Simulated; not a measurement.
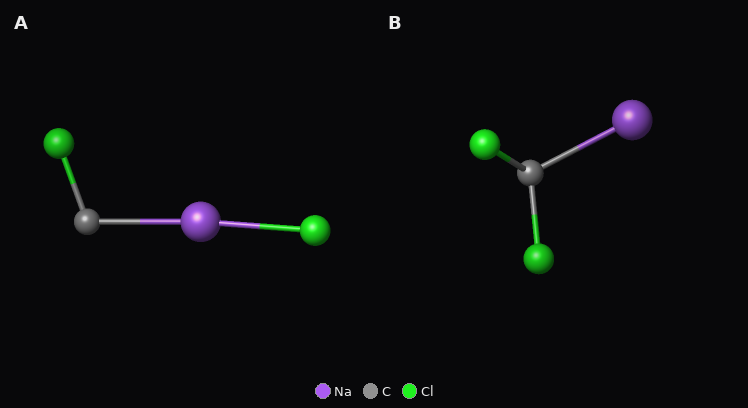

2 stationary structures of one formula. The species has charge −1 and is a spin singlet. Geometries: PBE0-D4/def2-TZVPD. Electronic energies: PBE0-D4/def2-TZVPD, without zero-point energy. No frequency run is at hand to confirm each as a minimum.

### Which structure is the most stable?

A is lowest (Cs); B lies 0.723 eV above it (Cs).

Of two timed runs behind this (inputs of 4 atoms), the shorter took 43 s of wall time and the longer 58 s, on 2 threads of Arm Neoverse V1. The hosts were shared with other jobs. The program was a development build.
